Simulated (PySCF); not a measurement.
C4H2F2Se: NMR shielding calculation

- system: C4H2F2Se
- method: GIAO PBE/LANL2DZ NMR shielding, non-relativistic, gas phase (PySCF 2.14.0)

The run did not end well. The geometry comes from this level: GFN2-xTB, altered.

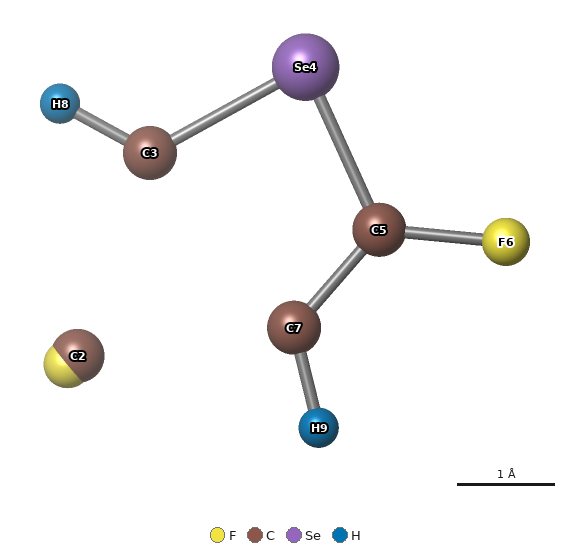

The structure as given in the input (ball-and-stick view, seen on its broad side; atoms are numbered from 1 in the order of the input). Sticks are drawn by distance; a stretched bond gets none, so the picture shows separate pieces.

Input:
```
{"job": {"kind": "nmr", "xc": "PBE", "basis": "LANL2DZ", "pop": false, "scf": {"aux": "cc-pvdz-ri", "max_cycle": 62}}, "charge": 0, "multiplicity": 1}
F     -1.680207    -1.518578    -0.210545
C     -1.591765    -1.418729    -0.198023
C     -1.178448     0.778338     0.000229
Se     0.286073     1.905088     0.163901
C      1.315359     0.352583     0.091385
F      2.642153     0.428272     0.165589
C      0.596989    -0.787133    -0.036501
H     -2.188054     1.142553    -0.019896
H      1.015483    -1.775037    -0.094019
```

The first line tells a small driver script what to run in PySCF; the rest is the geometry in Å.

Launched with:
```bash
OMP_NUM_THREADS=1 python <driver script> task.json out
```

What the program printed:
```
final grid: 91864 points
cycle   1  E = -251.0420963590  dE =  1.816e+01  |g| = 2.143e+00  |ddm| = 2.544e+01
cycle   2  E = -242.7828880769  dE =  8.259e+00  |g| = 4.465e+00  |ddm| = 4.016e+01
cycle   3  E = -252.4432062154  dE = -9.660e+00  |g| = 1.224e+00  |ddm| = 3.842e+01
cycle   4  E = -250.2406179908  dE =  2.203e+00  |g| = 2.669e+00  |ddm| = 5.112e+00
cycle   5  E = -252.7684448886  dE = -2.528e+00  |g| = 7.980e-01  |ddm| = 9.301e+00
cycle   6  E = -252.3717870219  dE =  3.967e-01  |g| = 1.092e+00  |ddm| = 6.529e+00
cycle   7  E = -253.0007330533  dE = -6.289e-01  |g| = 2.634e-01  |ddm| = 4.373e+00
cycle   8  E = -252.8788163713  dE =  1.219e-01  |g| = 5.799e-01  |ddm| = 7.479e+00
cycle   9  E = -252.9396134296  dE = -6.080e-02  |g| = 4.312e-01  |ddm| = 1.129e+00
cycle  10  E = -253.0144201522  dE = -7.481e-02  |g| = 1.675e-01  |ddm| = 5.272e+00
[... 42 cycles left out ...]
cycle  53  E = -253.0030629296  dE = -4.812e-03  |g| = 2.102e-01  |ddm| = 6.456e+00
cycle  54  E = -252.9769428811  dE =  2.612e-02  |g| = 3.497e-01  |ddm| = 6.484e+00
cycle  55  E = -252.9965537699  dE = -1.961e-02  |g| = 2.764e-01  |ddm| = 2.162e+00
cycle  56  E = -252.9540393015  dE =  4.251e-02  |g| = 3.926e-01  |ddm| = 1.086e+00
cycle  57  E = -252.9665736287  dE = -1.253e-02  |g| = 3.708e-01  |ddm| = 4.033e-01
cycle  58  E = -252.9849555671  dE = -1.838e-02  |g| = 3.103e-01  |ddm| = 1.098e+00
cycle  59  E = -252.9859279277  dE = -9.724e-04  |g| = 3.144e-01  |ddm| = 1.039e+00
cycle  60  E = -253.0075672681  dE = -2.164e-02  |g| = 1.914e-01  |ddm| = 7.165e+00
cycle  61  E = -252.9817434357  dE =  2.582e-02  |g| = 3.180e-01  |ddm| = 6.977e+00
cycle  62  E = -252.9945059979  dE = -1.276e-02  |g| = 2.513e-01  |ddm| = 6.449e+00
SCF not converged, last energy = -252.9945059979
```

Outcome:

```tsv
quantity	value
outcome	not converged
total energy	−252.994506 hartree
HOMO	−4.90 eV
LUMO	−4.64 eV
dipole moment	5.25 D
hardware	1 CPU thread, shared host
wall time	16 s
peak memory	0.6 GiB
```

Some settings of this run were drawn to be unusual or wrong. The run did not converge. At least one of its steps failed, so the values that rest on that step are not results. Spin–orbit coupling is left out, which matters for the heavy atoms.

Hardware used: one thread of AMD EPYC 7B13. The machine was shared with other jobs.
